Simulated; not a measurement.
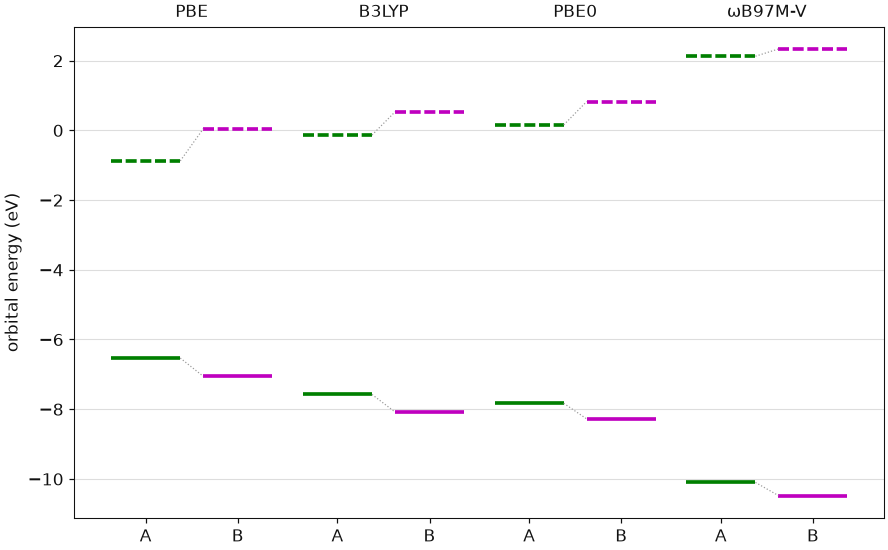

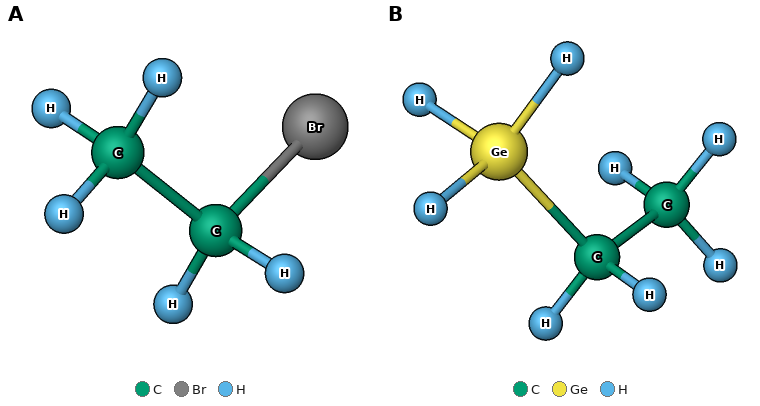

One change: A, C₂H₅Br (SMILES CCBr), becomes B, C₂H₈Ge (SMILES C[CH2][GeH3]). Br on C is replaced by GeH₃. HOMO (solid) and LUMO (dashed) computed in def2-TZVPP at PBE0-D4/def2-TZVP geometries, both minima by their frequencies, gas phase. Empty levels above zero depend strongly on the basis.

Question: What does the change do to HOMO and LUMO?

Answer: PBE: the HOMO falls by 0.52 eV, the LUMO rises by 0.92 eV, and the separation goes from 5.66 to 7.10 eV. B3LYP: the HOMO falls by 0.50 eV, the LUMO rises by 0.67 eV, and the separation goes from 7.44 to 8.61 eV. PBE0: the HOMO falls by 0.45 eV, the LUMO rises by 0.67 eV, and the separation goes from 7.99 to 9.11 eV. ωB97M-V: the HOMO falls by 0.38 eV, the LUMO rises by 0.21 eV, and the separation goes from 12.23 to 12.81 eV.

Question: Do the functionals agree on the effect?

Answer: They agree on the direction for both levels; the HOMO shift lies between −0.52 and −0.38 eV and the LUMO shift between 0.21 and 0.92 eV, while the separations themselves differ by up to 6.6 eV between functionals.
